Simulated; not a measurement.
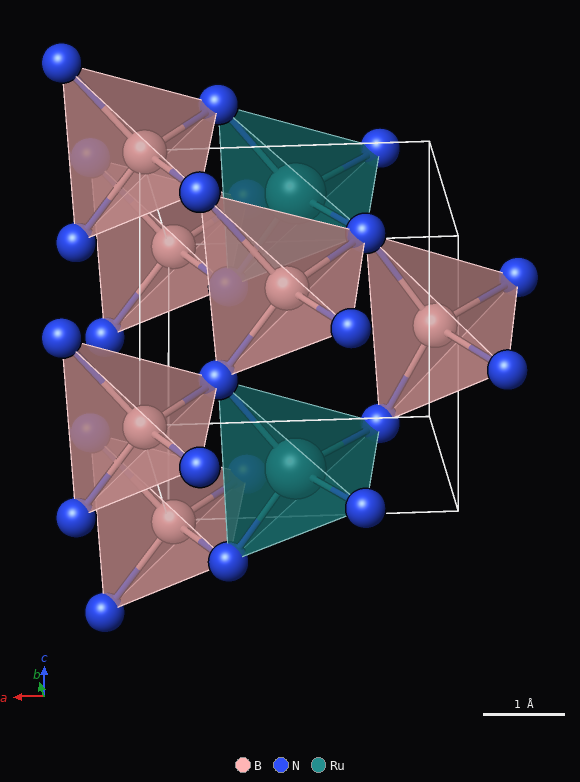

Fig. 1: The structure (polyhedral view of the cell of the calculation, seen at an oblique angle; polyhedra are completed across the faces of the cell). An atom can appear more than once, as a periodic image.

RuB$_{3}$N$_{4}$: single-point calculation (part 1 of 2)

RuB$_{3}$N$_{4}$ (defect cell, 8 atoms in the cell), computed with DFT, PBEsol+U, PAW, plane waves, scalar-relativistic, Ueff = 2.3 eV on Ru d, spin-polarised.

It belongs to a series of runs on one base structure; here: parallel moments, plain SCF. Figures and captions count atoms from 1; the log counts them from 0 in places.

### Input file
```yaml
crystal:
  lattice:
    - [3.615, 0.0, 0.0]
    - [0.0, 3.615, 0.0]
    - [0.0, 0.0, 3.615]
  atoms:
    - { symbol: B, position: [0.98315468, 0.99824776, 0.99549138] }
    - { symbol: "N", position: [0.24671851, 0.23189964, 0.24728933] }
    - { symbol: B, position: [0.03074767, 0.4974867, 0.50451497] }
    - { symbol: "N", position: [0.244072, 0.75555662, 0.7579044] }
    - { symbol: B, position: [0.49403403, 0.97709549, 0.49148582] }
    - { symbol: "N", position: [0.7670259, 0.25442174, 0.75353832] }
    - { symbol: Ru, position: [0.51118256, 0.50673231, 0.99776172], spin: 2.0 }
    - { symbol: "N", position: [0.75413092, 0.75270216, 0.24474916] }
magnetization:
  spin_polarized: true
hamiltonian:
  xc: pbesol
  pseudopotentials: { kind: paw }
  hubbard: { sites: [{ species: Ru, l: d, u_eff: 2.3 }] }
basis:
  ecutwfc: 420
kpoints:
  mp_grid: { grid: [3, 3, 3] }
scf:
  occupations: { method: fermi_dirac, width: 0.01 }
  lower_state_search: "off"
output:
  forces: true
  stress: true
  write_density: true
  write_potential: true
  elf: true
  volumetric_format: npy
```

Run as:
```bash
dft run input.yaml --threads 4 --pin off --max-ram 9216MiB --backend cpu --events-out ev --progress --plain --runs-dir out
```

### What the program printed
```
B: projections on atomic orbitals take those of the free atom [He] 2s2 2p1, of charge +0.00 (hamiltonian.pseudopotentials.projection_atoms); the dataset's partial waves leave at most 3.0e-9 of an orbital's norm unspanned inside its sphere
N: projections on atomic orbitals take those of the free atom [He] 2s2 2p3, of charge +0.00 (hamiltonian.pseudopotentials.projection_atoms); the dataset's partial waves leave at most 9.3e-9 of an orbital's norm unspanned inside its sphere
Ru: projections on atomic orbitals take those of the free atom [Ar 3d10] 4s2 4p6 4d7 5s1, of charge +0.00 (hamiltonian.pseudopotentials.projection_atoms); the dataset's partial waves leave at most 8.1e-6 of an orbital's norm unspanned inside its sphere
Engine: dft, aarch64-unknown-linux-gnu
Pseudopotentials: kind: paw
Pseudopotential: B, paw, valence charge 3, recommended cutoff 420 eV (normal), B.paw
Pseudopotential: N, paw, valence charge 5, recommended cutoff 420 eV (normal), N.paw
Pseudopotential: Ru, paw, valence charge 16, recommended cutoff 420 eV (normal), Ru.paw
Functional definition: PBEsol
  exchange = pbesol_x
  correlation = pbesol_c
Crystal: 8 atoms, lattice volume = 47.242 Å³
Basis set: ecut = 420 eV, 925 PW (Γ), exchange–correlation on 50×50×50 points (8 copies of the dense FFT grid, shifted against one another)
Bands: 32, of which v1, the nominal top of the filled ones, is band 23 counted from 1 (22 counted from 0)
Symmetry: 1 space group operations
Space group: P1 (ITA 1), of the structure as read, at distance tolerance 3.6e-5 Å
Magnetic group: BNS 1.1 (UNI 1), of the structure as read, at distance tolerance 3.6e-5 Å
k-points: 14 of 27 (time reversal used)
Non-local potential: B, projectors of the file, l = 0: 2, l = 1: 2, l = 2: 1
Non-local potential: N, projectors of the file, l = 0: 2, l = 1: 2, l = 2: 1
Non-local potential: Ru, projectors of the file, l = 0: 3, l = 1: 2, l = 2: 2, l = 3: 1
PAW form: soft (Blöchl's): semilocal exchange-correlation on the pseudo side does not see the compensation charge
PAW frozen core: B, regenerated for the run's functional, and the local potential with it (the file was generated under x = pbe(κ = 0.804, μ = 0.2195149727645171), c = pbe(β = 0.06672455060314922))
PAW frozen core: N, regenerated for the run's functional, and the local potential with it (the file was generated under x = pbe(κ = 0.804, μ = 0.2195149727645171), c = pbe(β = 0.06672455060314922))
PAW frozen core: Ru, regenerated for the run's functional, and the local potential with it (the file was generated under x = pbe(κ = 0.804, μ = 0.2195149727645171), c = pbe(β = 0.06672455060314922))
PAW one-centre angular grid: B, 110 points (default); XC on 64 Gauss nodes
PAW one-centre angular grid: N, 110 points (default); XC on 64 Gauss nodes
PAW one-centre angular grid: Ru, 590 points (default); XC on 64 Gauss nodes
Initial density: superposition of atomic densities (chi_scale 0.1, normalization cell, long waves kept (reshape's long-wave potential 0.01 eV rms))
Starting moments: Σ|m| = 2 μB on 1 of 8 sites
Initial wavefunctions: pseudopotential atomic-orbital guess
Functional: x = pbesol(κ = 0.804, μ = 0.12345679012345678), c = pbesol(β = 0.046)
SCF iter   1: F=—  HF=-7779.456681 eV  |F-HF|=—  |Δ(HF+E_count)|=         —  Δρ=1.10e-1 (↑1.10e-1 ↓9.79e-2)  dr2=1.13e1  dr2_m=1.26e0  M=0.852 μB ∫|m|=0.901 μB  β_m=0.30  ethr=3.10e-3  ⟨swp⟩=6.6  Hψ=4112  notcnv=0
preconditioner: auto → Resta (q_TF=auto, 2.706 Å⁻¹)  ε∞=4.7  [insulator: Δε(μ)=0.140 eV  Ē_g=16.993 eV  σ=0.010 eV  W_gap=1.00  n_scr=18 (ndim 8)  ℏωp=32.9 eV  f_vac=0.000  D(μ)=0.01/eV (n_scr^D=0)  ε∞_Penn≈4.7]
spin=Collinear: Resta preconditioning applied to the charge; magnetization (m = ρ↑ − ρ↓) channel mixes plain (no charge-response kernel on spin).
SCF iter   2: F=—  HF=-7777.462465 eV  |F-HF|=—  |Δ(HF+E_count)|=    1.99e0  Δρ=6.75e-2 (↑6.69e-2 ↓6.75e-2)  dr2=3.66e0  dr2_m=7.37e-1  M=0.769 μB ∫|m|=0.805 μB  β_m=0.30  ethr=3.10e-3  ⟨swp⟩=2.5  Hψ=1775  notcnv=0  defer=95
preconditioner: auto → Kerker (q_TF=auto, 2.706 Å⁻¹)  [metal: Δε(μ)=0.003 eV  Ē_g=16.808 eV  σ=0.010 eV  W_gap=0.08  n_scr=18 (ndim 8)  ℏωp=32.9 eV  f_vac=0.000  D(μ)=3.96/eV (n_scr^D=56)]
spin=Collinear: Kerker preconditioning applied to the charge; magnetization (m = ρ↑ − ρ↓) channel mixes plain (no charge-response kernel on spin).
SCF iter   3: F=—  HF=-7776.664812 eV  |F-HF|=—  |Δ(HF+E_count)|=   7.98e-1  Δρ=4.76e-2 (↑3.28e-2 ↓4.76e-2)  dr2=6.20e-1  dr2_m=4.89e-1  M=0.466 μB ∫|m|=0.515 μB  β_m=0.30  ethr=3.10e-3  ⟨swp⟩=2.9  Hψ=1702  notcnv=0  defer=94
SCF iter   4: F=—  HF=-7776.625513 eV  |F-HF|=—  |Δ(HF+E_count)|=   3.93e-2  Δρ=2.81e-2 (↑2.81e-2 ↓2.21e-2)  dr2=3.95e-2  dr2_m=2.65e-1  M=0.506 μB ∫|m|=0.535 μB  β_m=0.30  ethr=1.38e-3  ⟨swp⟩=2.4  Hψ=1849  notcnv=0  defer=98
SCF iter   5: F=—  HF=-7776.708593 eV  |F-HF|=—  |Δ(HF+E_count)|=   8.31e-2  Δρ=2.06e-2 (↑2.06e-2 ↓1.90e-2)  dr2=9.04e-3  dr2_m=1.65e-1  M=0.371 μB ∫|m|=0.402 μB  β_m=0.30  ethr=8.77e-5  ⟨swp⟩=2.8  Hψ=1468  notcnv=0  defer=98
SCF iter   6: F=—  HF=-7776.761102 eV  |F-HF|=—  |Δ(HF+E_count)|=   5.25e-2  Δρ=1.53e-2 (↑1.53e-2 ↓1.45e-2)  dr2=2.12e-3  dr2_m=9.51e-2  M=0.335 μB ∫|m|=0.358 μB  β_m=0.30  ethr=2.01e-5  ⟨swp⟩=2.6  Hψ=1493  notcnv=0  defer=98
SCF iter   7: F=—  HF=-7776.790018 eV  |F-HF|=—  |Δ(HF+E_count)|=   2.89e-2  Δρ=1.15e-2 (↑1.10e-2 ↓1.15e-2)  dr2=4.86e-4  dr2_m=5.44e-2  M=0.312 μB ∫|m|=0.329 μB  β_m=0.30  ethr=4.70e-6  ⟨swp⟩=2.3  Hψ=1586  notcnv=0  defer=98
Mixer restart at iter 7: flushing history
spin-set hold released at iteration 7 (site moments contracting): the magnetisation degrees of freedom join the quasi-Newton model from the next iteration; the mixer history was flushed
SCF iter   8: F=—  HF=-7776.806272 eV  |F-HF|=—  |Δ(HF+E_count)|=   1.63e-2  Δρ=9.22e-3 (↑8.63e-3 ↓9.22e-3)  dr2=8.77e-4  dr2_m=3.44e-2  M=0.253 μB ∫|m|=0.269 μB  β_m=0.60  ethr=1.08e-6  ⟨swp⟩=2.3  Hψ=1538  notcnv=0  defer=98
SCF iter   9: F=—  HF=-7776.835494 eV  |F-HF|=—  |Δ(HF+E_count)|=   2.92e-2  Δρ=2.06e-3 (↑2.06e-3 ↓2.01e-3)  dr2=1.22e-3  dr2_m=1.34e-3  M=0.041 μB ∫|m|=0.058 μB  β_m=0.75  ethr=1.08e-6  ⟨swp⟩=3.2  Hψ=2080  notcnv=0  defer=98
SCF iter  10: F=—  HF=-7776.837599 eV  |F-HF|=—  |Δ(HF+E_count)|=   2.11e-3  Δρ=6.53e-4 (↑6.08e-4 ↓6.53e-4)  dr2=1.85e-4  dr2_m=1.07e-4  M=0.035 μB ∫|m|=0.039 μB  β_m=0.87  ethr=1.08e-6  ⟨swp⟩=2.0  Hψ=1583  notcnv=0  defer=98
SCF iter  11: F=—  HF=-7776.837740 eV  |F-HF|=—  |Δ(HF+E_count)|=   1.41e-4  Δρ=2.98e-4 (↑2.85e-4 ↓2.98e-4)  dr2=5.71e-5  dr2_m=2.22e-5  M=0.033 μB ∫|m|=0.035 μB  β_m=0.89  ethr=4.11e-7  ⟨swp⟩=2.1  Hψ=1303  notcnv=0  defer=98
SCF iter  12: F=—  HF=-7776.837777 eV  |F-HF|=—  |Δ(HF+E_count)|=   3.75e-5  Δρ=1.19e-4 (↑1.09e-4 ↓1.19e-4)  dr2=3.23e-6  dr2_m=4.94e-6  M=0.029 μB ∫|m|=0.030 μB  β_m=0.90  ethr=1.27e-7  ⟨swp⟩=2.0  Hψ=1294  notcnv=0  defer=98
SCF iter  13: F=—  HF=-7776.837789 eV  |F-HF|=—  |Δ(HF+E_count)|=   1.13e-5  Δρ=5.91e-5 (↑5.91e-5 ↓5.03e-5)  dr2=1.53e-7  dr2_m=1.25e-6  M=0.025 μB ∫|m|=0.026 μB  β_m=0.95  ethr=7.17e-9  ⟨swp⟩=2.0  Hψ=1429  notcnv=0  defer=98
SCF iter  14: F=—  HF=-7776.837792 eV  |F-HF|=—  |Δ(HF+E_count)|=   3.67e-6  Δρ=3.01e-5 (↑2.93e-5 ↓3.01e-5)  dr2=3.56e-8  dr2_m=3.70e-7  M=0.022 μB ∫|m|=0.023 μB  β_m=0.97  ethr=2.22e-10  ⟨swp⟩=16.8  Hψ=7183  notcnv=0
iter 15 did not close the SCF: its close was put off for a magnetic moment that had not settled (scf_convergence_deferred on its scf_iter line)
SCF iter  15: F=-7776.837794 eV  HF=-7776.837794 eV  |F-HF|=9.26e-8  |Δ(HF+E_count)|=   1.83e-6  Δρ=1.43e-5 (↑1.43e-5 ↓1.39e-5)  dr2=1.49e-8  dr2_m=8.29e-8  M=0.019 μB ∫|m|=0.020 μB  β_m=0.99  ethr=7.90e-11  ⟨swp⟩=10.0  Hψ=6183  notcnv=0
iter 16 did not close the SCF: its close was put off for a magnetic moment that had not settled (scf_convergence_deferred on its scf_iter line)
SCF iter  16: F=-7776.837794 eV  HF=-7776.837794 eV  |F-HF|=4.16e-8  |Δ(HF+E_count)|=   3.59e-7  Δρ=9.26e-6 (↑9.26e-6 ↓8.62e-6)  dr2=2.27e-9  dr2_m=3.42e-8  M=0.018 μB ∫|m|=0.018 μB  β_m=0.99  ethr=3.31e-11  ⟨swp⟩=5.8  Hψ=5335  notcnv=0
iter 17 did not close the SCF: its close was put off for a magnetic moment that had not settled (scf_convergence_deferred on its scf_iter line)
SCF iter  17: F=-7776.837795 eV  HF=-7776.837795 eV  |F-HF|=4.03e-9  |Δ(HF+E_count)|=   3.03e-7  Δρ=3.12e-6 (↑3.12e-6 ↓3.06e-6)  dr2=1.14e-9  dr2_m=3.89e-9  M=0.016 μB ∫|m|=0.016 μB  β_m=1.00  ethr=5.04e-12  ⟨swp⟩=6.8  Hψ=5833  notcnv=0
iter 18 did not close the SCF: its close was put off for a magnetic moment that had not settled (scf_convergence_deferred on its scf_iter line)
SCF iter  18: F=-7776.837795 eV  HF=-7776.837795 eV  |F-HF|=3.98e-10  |Δ(HF+E_count)|=   4.27e-8  Δρ=1.19e-6 (↑1.19e-6 ↓1.18e-6)  dr2=3.21e-10  dr2_m=5.25e-10  M=0.015 μB ∫|m|=0.015 μB  β_m=0.96  ethr=2.53e-12  ⟨swp⟩=5.0  Hψ=5197  notcnv=0
SCF iter  19: F=-7776.837795 eV  HF=-7776.837795 eV  |F-HF|=1.73e-11  |Δ(HF+E_count)|=   7.12e-9  Δρ=2.41e-7 (↑2.33e-7 ↓2.41e-7)  dr2=1.09e-11  dr2_m=2.15e-11  M=0.014 μB ∫|m|=0.015 μB  ethr=1.00e-12  ⟨swp⟩=5.0  Hψ=4834  notcnv=0
the last iteration of the SCF fills more bands at one k-point than at another: 22 at σ=↑ k=1 and 24 at σ=↑ k=0; 22 at σ=↓ k=1 and 24 at σ=↓ k=0 (a band counts as filled where it holds over half of its capacity, the bands of one level by their mean; [...]
SCF 1 converged in 19 iterations: F = -7776.837795 eV  dr2 = 1.09e-11
  greatest PAW one-centre occupation: 1.010 electrons in one spin orbital (limit 2), on the Ru atom at site 6 (counted from 0), in its partial waves of l = 1
```

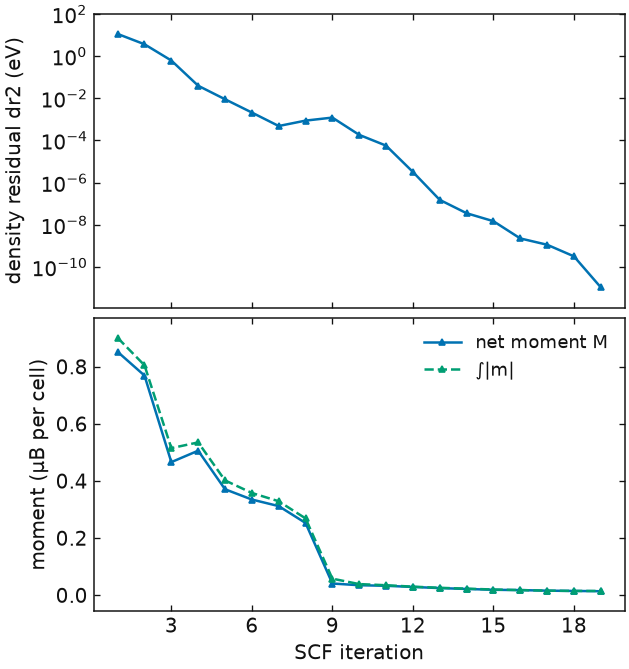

Fig. 2: Convergence of the self-consistent field: density residual dr2 and magnetic moment against the SCF iteration. The residual falls almost steadily, with no more than small rises. The net moment goes from 0.9 to 0.0 μB per cell, and ∫|m| falls to zero.

Time and hardware: the run behind this (8 atoms in its input) needed 6.7 s of wall time on 4 threads of Arm Neoverse V1, with a peak memory of 0.38 GiB. The host was shared, and the program was a development build.
